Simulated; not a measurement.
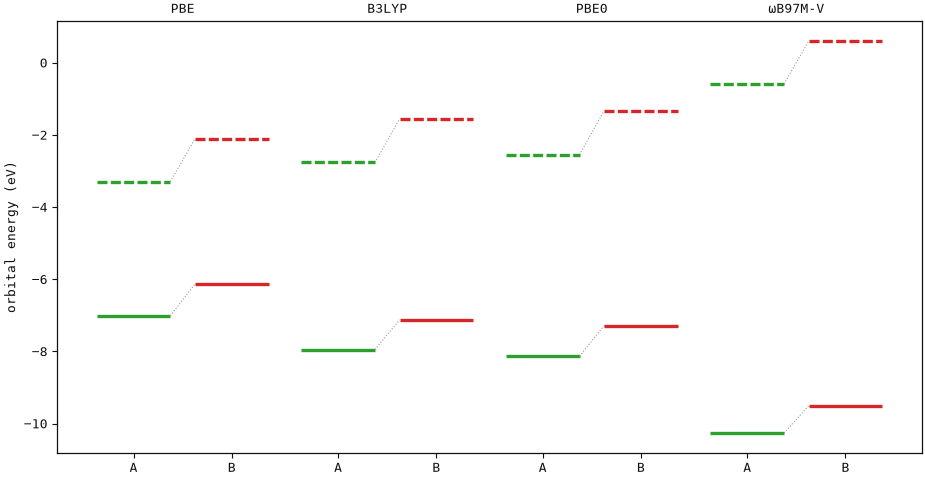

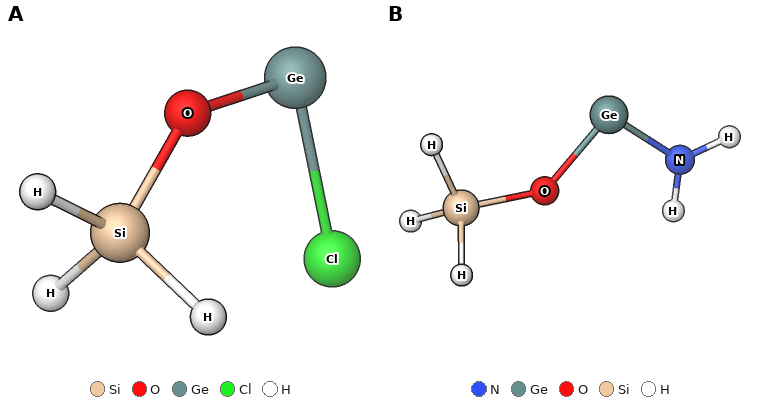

One change: A, GeSiH₃OCl (SMILES [SiH3][O][Ge][Cl]), becomes B, GeSiNH₅O (SMILES [NH2][Ge][O][SiH3]). Cl on Ge is replaced by NH₂. HOMO (solid) and LUMO (dashed) computed in def2-TZVPP at PBE0-D4/def2-TZVP geometries, both minima by their frequencies, gas phase. Empty levels above zero depend strongly on the basis.

**What does the change do to HOMO and LUMO?**

PBE: the HOMO rises by 0.88 eV, the LUMO rises by 1.19 eV, and the separation goes from 3.71 to 4.03 eV. B3LYP: the HOMO rises by 0.82 eV, the LUMO rises by 1.20 eV, and the separation goes from 5.19 to 5.57 eV. PBE0: the HOMO rises by 0.85 eV, the LUMO rises by 1.21 eV, and the separation goes from 5.59 to 5.95 eV. ωB97M-V: the HOMO rises by 0.75 eV, the LUMO rises by 1.19 eV, and the separation goes from 9.68 to 10.11 eV.

**Do the functionals agree on the effect?**

They agree on the direction for both levels; the HOMO shift lies between 0.75 and 0.88 eV and the LUMO shift between 1.19 and 1.21 eV, while the separations themselves differ by up to 6.1 eV between functionals.

Note: one conformer of each flexible molecule.
